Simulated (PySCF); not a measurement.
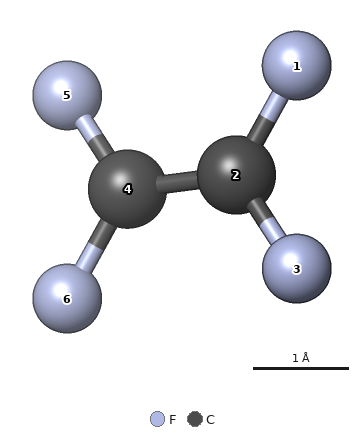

**Figure 1.** The input geometry (ball-and-stick view, seen at a tilt; atoms are numbered from 1 in the order of the input).

## C2F4: NMR shielding calculation

- system: C2F4 (tetrafluoroethene), SMILES FC(F)=C(F)F
- method: GIAO BP86/cc-pVDZ NMR shielding, non-relativistic, gas phase (PySCF 2.14.0)

The geometry comes from this level: GFN2-xTB. It belongs to a series of runs on one base structure; here: BP86/cc-pVDZ; aux def2-universal-jkfit. Figures and captions count atoms from 1; the log counts them from 0 in places.

## The input
```
{"job": {"kind": "nmr", "xc": "BP86", "basis": "cc-pVDZ", "pop": true, "scf": {"aux": "def2-universal-jkfit"}}, "charge": 0, "multiplicity": 1}
F     -1.607444    -0.596729     0.465765
C     -0.629634    -0.024823    -0.212556
F     -1.048963     0.490827    -1.353331
C      0.630883     0.025660     0.205139
F      1.049524    -0.490588     1.346250
F      1.608758     0.597645    -0.472841
```

The first line tells a small driver script what to run in PySCF; the rest is the geometry in Å.

Run on 1 CPU thread, shared host.

Launch command:
```bash
OMP_NUM_THREADS=1 python <driver script> task.json out
```

## Output
```
final grid: 68832 points
cycle   1  E = -475.4244095077  dE =  1.063e+00  |g| = 8.499e-01  |ddm| = 4.855e+00
cycle   2  E = -475.0427450991  dE =  3.817e-01  |g| = 1.750e+00  |ddm| = 2.891e+00
cycle   3  E = -475.5374426843  dE = -4.947e-01  |g| = 8.079e-02  |ddm| = 2.035e+00
cycle   4  E = -475.5389051931  dE = -1.463e-03  |g| = 1.979e-02  |ddm| = 1.783e-01
cycle   5  E = -475.5389952042  dE = -9.001e-05  |g| = 3.889e-03  |ddm| = 4.154e-02
cycle   6  E = -475.5389973712  dE = -2.167e-06  |g| = 4.990e-04  |ddm| = 5.139e-03
cycle   7  E = -475.5389973950  dE = -2.380e-08  |g| = 3.416e-04  |ddm| = 1.124e-03
cycle   8  E = -475.5389974202  dE = -2.514e-08  |g| = 6.903e-05  |ddm| = 5.802e-04
cycle   9  E = -475.5389974210  dE = -8.617e-10  |g| = 3.169e-05  |ddm| = 1.435e-04
cycle  10  E = -475.5389974213  dE = -2.038e-10  |g| = 2.692e-06  |ddm| = 4.488e-05
converged SCF energy = -475.5389974213

GIAO shielding tensors (ppm)
atom      isotropic    diamagn.    paramagn.     s11        s22        s33       span
  0 F      308.290     470.707    -162.418    280.236    290.581    354.052     73.816
  1 C       49.541     254.932    -205.391     33.589     36.885     78.148     44.559
  2 F      308.308     470.683    -162.374    280.196    290.656    354.072     73.875
  3 C       49.527     254.937    -205.410     33.572     36.884     78.125     44.553
  4 F      308.292     470.709    -162.417    280.337    290.433    354.106     73.768
  5 F      308.345     470.681    -162.336    280.137    290.718    354.181     74.044
```

## Results in brief

- outcome: converged
- total energy: −475.538997 hartree
- HOMO: −5.83 eV
- LUMO: −0.08 eV
- dipole moment: 0.00 D
- isotropic shielding, F: 308.3 to 308.3 ppm
- isotropic shielding, C: 49.5 ppm
- wall time: 4.8 s
- peak memory: 0.43 GiB

## Notes

Settings chosen away from the usual ones: BP86/cc-pVDZ; aux def2-universal-jkfit.

Hardware used: one thread of Arm Neoverse V2. The machine was shared with other jobs.
